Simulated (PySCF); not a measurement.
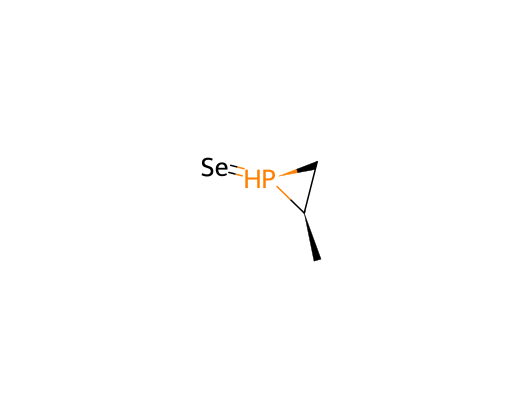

The computed structure is the end point of a GFN2-xTB optimisation. No frequency run is at hand to confirm it as a minimum. Properties computed with PBE0/def2-SVPD, gas phase (PySCF 2.14.0). Excitations: vertical, linear response.

> What is the dipole moment?

4.32 D.

> Give the brightest of the 8 lowest singlets at this level.

5.81 eV.

> What is the mean static polarisability?

91.7 bohr³.

> Give the HOMO energy (Kohn–Sham orbital) at this level.

−6.11 eV.

The geometry is semi-empirical. Around P, Se such bond lengths and angles can be off by a tenth of an ångström or more and by several degrees, and values that hang on the shape move with them.

The TDDFT PBE0/def2-SVPD run behind this (12 atoms in its input) took 21 s (wall time) on one thread (processor not recorded).
